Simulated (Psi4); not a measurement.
# C4H12Ge: single-point calculation (part 1 of 2)

System: C4H12Ge.
Method: TPSSh/def2-SVP, UKS, dispersion D3(BJ) (Psi4 1.11).

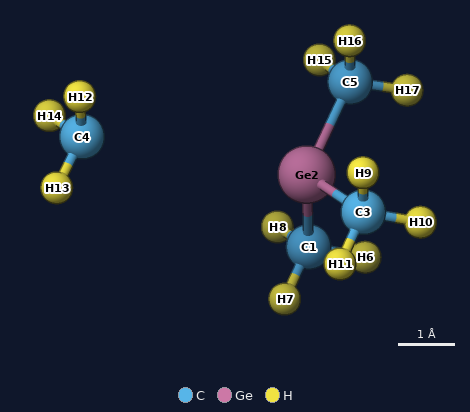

Figure 1. The structure as given in the input (ball-and-stick view, seen at a tilt; atoms are numbered from 1 in the order of the input). Sticks mark near contacts.

## Input (c4h12ge.in)
```
memory 1600 mb

molecule {
  0 1
  C
  Ge 1 r2
  C 2 r3 1 a3
  C 2 r4 1 a4 3 d4
  C 2 r5 1 a5 3 d5
  H 1 r6 2 a6 3 d6
  H 1 r7 6 a7 2 d7
  H 1 r8 6 a8 7 d8
  H 3 r9 2 a9 1 d9
  H 3 r10 9 a10 2 d10
  H 3 r11 10 a11 9 d11
  H 4 r12 2 a12 1 d12
  H 4 r13 12 a13 2 d13
  H 4 r14 12 a14 13 d14
  H 5 r15 2 a15 1 d15
  H 5 r16 15 a16 2 d16
  H 5 r17 16 a17 15 d17

  r2 = 1.958682
  r3 = 1.958688
  a3 = 109.46913
  r4 = 4.3091
  a4 = 109.47156
  d4 = -119.9881
  r5 = 1.95869
  a5 = 109.47215
  d5 = 120.00774
  r6 = 1.091855
  a6 = 110.66002
  d6 = -60.03687
  r7 = 1.091856
  a7 = 108.25491
  d7 = -121.43241
  r8 = 1.09185
  a8 = 108.25577
  d8 = -117.13852
  r9 = 1.091859
  a9 = 110.65926
  d9 = 179.97533
  r10 = 1.091842
  a10 = 108.25596
  d10 = 121.42847
  r11 = 1.091858
  a11 = 108.25621
  d11 = -117.1382
  r12 = 1.091868
  a12 = 110.66049
  d12 = 179.95209
  r13 = 1.091874
  a13 = 108.25472
  d13 = 121.43166
  r14 = 1.091869
  a14 = 108.25662
  d14 = 117.13944
  r15 = 1.091862
  a15 = 110.66162
  d15 = 59.98387
  r16 = 1.091851
  a16 = 108.25524
  d16 = -121.43241
  r17 = 1.091852
  a17 = 108.25545
  d17 = 117.13765
  units angstrom
  symmetry c1
}

set basis def2-SVP
set reference uks
set guess_mix true

set reference uhf
set stability_analysis follow
set max_attempts 5
energy("scf")
set reference uks
set stability_analysis none
set guess read
set guess_mix false

e_tot = energy("tpssh-d3(bj)")
print_variables()
```

Machine: 1 thread of Intel Xeon (Sapphire Rapids), 32 GiB of memory available, shared host.

Launch command:
```bash
psi4 c4h12ge.in c4h12ge.out -n 1
```

## Output
```
Psi4 1.11 release

   => Loading Basis Set <=

    Name: DEF2-SVP
    Role: ORBITAL
    Keyword: BASIS

         ---------------------------------------------------------
                                   SCF
                              UHF Reference
                        1 Threads,   1525 MiB Core
         ---------------------------------------------------------

  ==> Geometry <==

    Molecular point group: c1
    Full point group: C1

    Geometry (in Angstrom), charge = 0, multiplicity = 1:

       Center              X                  Y                   Z               Mass
    ------------   -----------------  -----------------  -----------------  -----------------
         C            0.215199066996    -0.124147779525    -2.046510693871    12.000000000000
         GE           0.215199066996    -0.124147779525    -0.087828693871    73.921177761000
         C            0.215199066996    -1.970840357500     0.564999923604    12.000000000000
         C           -3.303580800451     1.906446400847     1.348562036081    12.000000000000
         C            1.814328837566     0.799398278474     0.565097926609    12.000000000000
         H            1.100292317039    -0.634397474203    -2.431741181804     1.007825032230
         H           -0.669217534815    -0.635525279512    -2.431802598386     1.007825032230
         H            0.214559371286     0.897483826802    -2.431744225958     1.007825032230
         H            0.215638960381    -1.993518511613     1.656623294415     1.007825032230
         H            1.099745224840    -2.504413784590     0.211451559853     1.007825032230
         H           -0.669770428205    -2.504231634788     0.212187466282     1.007825032230
         H           -3.323630438451     1.917030184194     2.440194632228     1.007825032230
         H           -4.207905643655     1.407281723331     0.994697606447     1.007825032230
         H           -3.322977812804     2.939666908843     0.996060900014     1.007825032230
         H            1.833982416040     1.832296497239     0.211689333663     1.007825032230
         H            1.833833588998     0.810978257304     1.656713277803     1.007825032230
         H            2.718784946937     0.299881236732     0.212135235755     1.007825032230

  Running in c1 symmetry.

  Rotational constants: A =      0.09606  B =      0.04290  C =      0.04290 [cm^-1]
  Rotational constants: A =   2879.94864  B =   1286.06738  C =   1286.03132 [MHz]
  Nuclear repulsion =  348.416824589082637

  Charge       = 0
  Multiplicity = 1
  Electrons    = 68
  Nalpha       = 34
  Nbeta        = 34

  ==> Algorithm <==

  SCF Algorithm Type is DF.
  DIIS enabled.
  MOM disabled.
  Fractional occupation disabled.
  Guess Type is SAD.
  Energy threshold   = 1.00e-06
  Density threshold  = 1.00e-06
  Integral threshold = 1.00e-12

  ==> Primary Basis <==

  Basis Set: DEF2-SVP
    Blend: DEF2-SVP
    Number of shells: 72
    Number of basis functions: 148
    Number of Cartesian functions: 155
    Spherical Harmonics?: true
    Max angular momentum: 2

   => Loading Basis Set <=

    Name: (DEF2-SVP AUX)
    Role: JKFIT
    Keyword: DF_BASIS_SCF

  ==> Integral Setup <==

  DFHelper Memory: AOs need 0.120 GiB; user supplied 1.118 GiB.
  SCF_SUBTYPE=INCORE selected. In-core MEM_DF algorithm will be used.
  Using in-core AOs.

  ==> MemDFJK: Density-Fitted J/K Matrices <==

    J tasked:                   Yes
    K tasked:                   Yes
    wK tasked:                   No
    Memory [MiB]:              1144
    Algorithm:                 Core
    Schwarz Cutoff:           1E-12
    Mask sparsity (%):      13.8331
    Fitting Condition:        1E-10

   => Auxiliary Basis Set <=

  Basis Set: (DEF2-SVP AUX)
    Blend: DEF2-UNIVERSAL-JKFIT
    Number of shells: 232
    Number of basis functions: 782
    Number of Cartesian functions: 967
    Spherical Harmonics?: true
    Max angular momentum: 5

  Minimum eigenvalue in the overlap matrix is 5.4661210457E-03.
  Reciprocal condition number of the overlap matrix is 9.6905679505E-04.
    Using symmetric orthogonalization.

  ==> Pre-Iterations <==

  SCF Guess: Superposition of Atomic Densities via on-the-fly atomic UHF (no occupation information).

   -------------------------
    Irrep   Nso     Nmo
   -------------------------
     A        148     148
   -------------------------
    Total     148     148
   -------------------------

  ==> Iterations <==

                           Total Energy        Delta E     RMS |[F,P]|

   @DF-UHF iter SAD: -2228.00645775678049   -2.22801e+03   0.00000e+00
  Mixing beta HOMO/LUMO orbitals (34,35)
   @DF-UHF iter   1: -2231.76726555019468   -3.76081e+00   1.47185e-02 DIIS/ADIIS
   @DF-UHF iter   2: -2231.09957300190536    6.67693e-01   1.63618e-02 DIIS/ADIIS
   @DF-UHF iter   3: -2222.77184861658634    8.32772e+00   1.72147e-02 DIIS/ADIIS
   @DF-UHF iter   4: -2232.00601735464124   -9.23417e+00   8.27145e-03 DIIS/ADIIS
   @DF-UHF iter   5: -2233.06765175215605   -1.06163e+00   2.81375e-03 DIIS/ADIIS
   @DF-UHF iter   6: -2233.19824300526352   -1.30591e-01   9.61999e-04 DIIS/ADIIS
   @DF-UHF iter   7: -2233.23514948663251   -3.69065e-02   4.00608e-04 DIIS/ADIIS
   @DF-UHF iter   8: -2233.24837997598706   -1.32305e-02   6.48746e-04 DIIS/ADIIS
   @DF-UHF iter   9: -2233.25323415426737   -4.85418e-03   3.25516e-04 DIIS/ADIIS
   @DF-UHF iter  10: -2233.25608217342869   -2.84802e-03   3.48941e-05 DIIS
   @DF-UHF iter  11: -2233.25614498630739   -6.28129e-05   2.83266e-05 DIIS
   @DF-UHF iter  12: -2233.25620968280782   -6.46965e-05   2.99457e-05 DIIS
   @DF-UHF iter  13: -2233.25615372555376    5.59573e-05   1.77691e-05 DIIS
   @DF-UHF iter  14: -2233.25615038407204    3.34148e-06   7.79806e-06 DIIS
   @DF-UHF iter  15: -2233.25615389998211   -3.51591e-06   4.37386e-06 DIIS
   @DF-UHF iter  16: -2233.25615443356764   -5.33586e-07   9.22791e-07 DIIS
  Energy and wave function converged.

    Negative totally symmetric eigenvalue detected: -0.236538
    Wavefunction unstable!
    Lowest UHF->UHF stability eigenvalues:
       A -0.236538

    Rotating orbitals by 0.5 * pi / 2 radians along unstable eigenvector.
    Running SCF again with the rotated orbitals.
   @DF-UHF iter  17: -2233.24459344752131   -2.23324e+03   1.51517e-03 DIIS/ADIIS
   @DF-UHF iter  18: -2233.35143718538984   -1.06844e-01   5.84754e-04 DIIS/ADIIS
   @DF-UHF iter  19: -2233.36379883064683   -1.23616e-02   2.67348e-04 DIIS/ADIIS
   @DF-UHF iter  20: -2233.36513558288834   -1.33675e-03   6.23268e-05 DIIS
   @DF-UHF iter  21: -2233.36525629584958   -1.20713e-04   1.79246e-05 DIIS
   @DF-UHF iter  22: -2233.36526752498230   -1.12291e-05   6.79264e-06 DIIS
   @DF-UHF iter  23: -2233.36526925178305   -1.72680e-06   2.78151e-06 DIIS
   @DF-UHF iter  24: -2233.36526955371119   -3.01928e-07   1.19626e-06 DIIS
   @DF-UHF iter  25: -2233.36526961972777   -6.60166e-08   4.90630e-07 DIIS
    Wavefunction stable under totally symmetric rotations.
    Lowest totally symmetric eigenvalue: 0.199801
    Lowest UHF->UHF stability eigenvalues:
       A 0.199801

    Stability analysis over.

  ==> Post-Iterations <==

   @Spin Contamination Metric:   9.939445597E-01
   @S^2 Expected:                0.000000000E+00
   @S^2 Observed:                9.939445597E-01
   @S   Expected:                0.000000000E+00
   @S   Observed:                0.000000000E+00

    Orbital Energies [Eh]
    ---------------------

    Alpha Occupied:

       1A   -405.168757     2A    -52.096058     3A    -46.198867
       4A    -46.195998     5A    -46.195998     6A    -11.222201
       7A    -11.211394     8A    -11.211389     9A    -11.211357
      10A     -7.155687    11A     -5.137591    12A     -5.130319
      13A     -5.130318    14A     -1.606468    15A     -1.605890
      16A     -1.605890    17A     -1.601950    18A     -1.601949
      19A     -0.952575    20A     -0.910103    21A     -0.910097
      22A     -0.858943    23A     -0.637268    24A     -0.568215
      25A     -0.558125    26A     -0.558123    27A     -0.543982
      28A     -0.543974    29A     -0.538519    30A     -0.538513
      31A     -0.533720    32A     -0.416650    33A     -0.416635
      34A     -0.289953

    Alpha Virtual:

      35A      0.118914    36A      0.163990    37A      0.185183
      38A      0.185190    39A      0.203485    40A      0.236157
      41A      0.251946    42A      0.251948    43A      0.275633
      44A      0.275645    45A      0.283338    46A      0.283338
      47A      0.290012    48A      0.290029    49A      0.301452
      50A      0.313257    51A      0.378950    52A      0.499119
      53A      0.499125    54A      0.551706    55A      0.557500
      56A      0.557503    57A      0.605447    58A      0.605453
      59A      0.684413    60A      0.703060    61A      0.703071
      62A      0.714082    63A      0.745809    64A      0.745824
      65A      0.781752    66A      0.798057    67A      0.798081
      68A      0.828375    69A      0.836428    70A      0.857791
      71A      0.866945    72A      0.899200    73A      0.899205
      74A      0.921957    75A      0.927771    76A      0.933588
      77A      0.933591    78A      0.938833    79A      0.938836
      80A      0.953559    81A      0.953566    82A      0.991205
      83A      1.111468    84A      1.111497    85A      1.113967
      86A      1.177386    87A      1.177424    88A      1.427458
      89A      1.427466    90A      1.429654    91A      1.476413
      92A      1.476429    93A      1.586079    94A      1.586100
      95A      1.639847    96A      1.808312    97A      1.815057
      98A      1.815176    99A      1.815179   100A      1.838080
     101A      1.952359   102A      1.952367   103A      2.007141
     104A      2.007142   105A      2.011028   106A      2.053031
     107A      2.053037   108A      2.057035   109A      2.091497
     110A      2.153573   111A      2.153581   112A      2.251176
     113A      2.256515   114A      2.258193   115A      2.258200
     116A      2.265084   117A      2.265095   118A      2.318015
     119A      2.318034   120A      2.513238   121A      2.534400
     122A      2.551495   123A      2.551505   124A      2.745405
     125A      2.745409   126A      2.766955   127A      2.766962
     128A      2.777316   129A      2.778994   130A      2.784607
     131A      2.784610   132A      2.906295   133A      2.973326
     134A      2.973329   135A      2.978032   136A      2.978049
     137A      3.029373   138A      3.049134   139A      3.135730
     140A      3.135755   141A      3.279418   142A      3.279426
     143A      3.281361   144A      3.294885   145A      3.294904
     146A      3.308217   147A      3.308224   148A      3.329561

    Beta Occupied:

       1A   -405.166356     2A    -52.094850     3A    -46.195726
       4A    -46.195726     5A    -46.195168     6A    -11.249733
       7A    -11.210311     8A    -11.210307     9A    -11.210272
      10A     -7.150475    11A     -5.129592    12A     -5.129591
      13A     -5.125475    14A     -1.604342    15A     -1.604341
      16A     -1.601293    17A     -1.600255    18A     -1.600254
      19A     -0.942636    20A     -0.936851    21A     -0.906143
      22A     -0.906138    23A     -0.597853    24A     -0.557786
      25A     -0.557781    26A     -0.556281    27A     -0.556077
      28A     -0.556074    29A     -0.538302    30A     -0.538294
      31A     -0.532652    32A     -0.427089    33A     -0.405521
      34A     -0.405508

    Beta Virtual:

      35A      0.078792    36A      0.168603    37A      0.196867
      38A      0.200440    39A      0.200444    40A      0.237065
      41A      0.252978    42A      0.252979    43A      0.268456
      44A      0.268457    45A      0.289432    46A      0.289439
      47A      0.299746    48A      0.299752    49A      0.301920
      50A      0.329660    51A      0.389709    52A      0.508114
      53A      0.508121    54A      0.562932    55A      0.566721
      56A      0.566725    57A      0.597912    58A      0.597917
      59A      0.691584    60A      0.712739    61A      0.712750
      62A      0.749400    63A      0.750565    64A      0.750577
      65A      0.762956    66A      0.782345    67A      0.814340
      68A      0.814364    69A      0.816764    70A      0.842026
      71A      0.867097    72A      0.897557    73A      0.902159
      74A      0.902164    75A      0.916537    76A      0.916540
      77A      0.933077    78A      0.936211    79A      0.936214
      80A      0.957113    81A      0.957119    82A      0.992334
      83A      1.115912    84A      1.121362    85A      1.121391
      86A      1.179444    87A      1.179482    88A      1.392465
      89A      1.392472    90A      1.430597    91A      1.482231
      92A      1.482249    93A      1.588902    94A      1.588923
      95A      1.643711    96A      1.781704    97A      1.810985
      98A      1.815887    99A      1.816047   100A      1.816050
     101A      1.948652   102A      1.948661   103A      2.008213
     104A      2.008215   105A      2.013481   106A      2.054837
     107A      2.054843   108A      2.058465   109A      2.092232
     110A      2.156976   111A      2.156984   112A      2.230651
     113A      2.230662   114A      2.254240   115A      2.257735
     116A      2.260168   117A      2.260175   118A      2.321189
     119A      2.321207   120A      2.495696   121A      2.515589
     122A      2.553772   123A      2.553782   124A      2.737345
     125A      2.737352   126A      2.747153   127A      2.747157
     128A      2.778656   129A      2.780545   130A      2.785978
     131A      2.785981   132A      2.923460   133A      2.976107
     134A      2.976110   135A      2.990119   136A      2.990136
     137A      3.013385   138A      3.051578   139A      3.139940
     140A      3.139964   141A      3.260374   142A      3.260382
     143A      3.282719   144A      3.296150   145A      3.296168
     146A      3.309392   147A      3.309398   148A      3.330366

    Final Occupation by Irrep:
              A
    DOCC [    34 ]
    SOCC [     0 ]
    NA   [    34 ]
    NB   [    34 ]

  @DF-UHF Final Energy: -2233.36526961972777

   => Energetics <=

    Nuclear Repulsion Energy =            348.4168245890826370
    One-Electron Energy =               -3801.3055332960661872
    Two-Electron Energy =                1219.5234390872556105
    Total Energy =                      -2233.3652696197277692

  UHF NO Occupations:
  HONO-2 :   32  A 1.9988968
  HONO-1 :   33  A 1.9985274
  HONO-0 :   34  A 1.1268881
  LUNO+0 :   35  A 0.8731119
  LUNO+1 :   36  A 0.0014726
  LUNO+2 :   37  A 0.0011032
  LUNO+3 :   38  A 0.0011032

Computation Completed

Properties will be evaluated at   0.000000,   0.000000,   0.000000 [a0]

Properties computed using the SCF density matrix

 Multipole Moments:

 ------------------------------------------------------------------------------------
     Multipole            Electronic (a.u.)      Nuclear  (a.u.)        Total (a.u.)
 ------------------------------------------------------------------------------------

 L = 1.  Multiply by 2.5417464519 to convert [e a0] to [Debye]
 Dipole X            :          4.9225554           -4.9953358           -0.0727804
 Dipole Y            :         -2.8396859            2.8817232            0.0420373
 Dipole Z            :         -2.0089280            2.0387164            0.0297884
 Magnitude           :                                                    0.0891710

 ------------------------------------------------------------------------------------

	total time  =         28 seconds =       0.47 minutes

   => Loading Basis Set <=

    Name: DEF2-SVP
    Role: ORBITAL
    Keyword: BASIS

   => TPSSH-D3(BJ): Empirical Dispersion <=

        s6 =       1.000000
        s8 =       2.238200
        a1 =       0.452900
        a2 =       4.655000

         ---------------------------------------------------------
                                   SCF
                              UKS Reference
                        1 Threads,   1525 MiB Core
         ---------------------------------------------------------
```
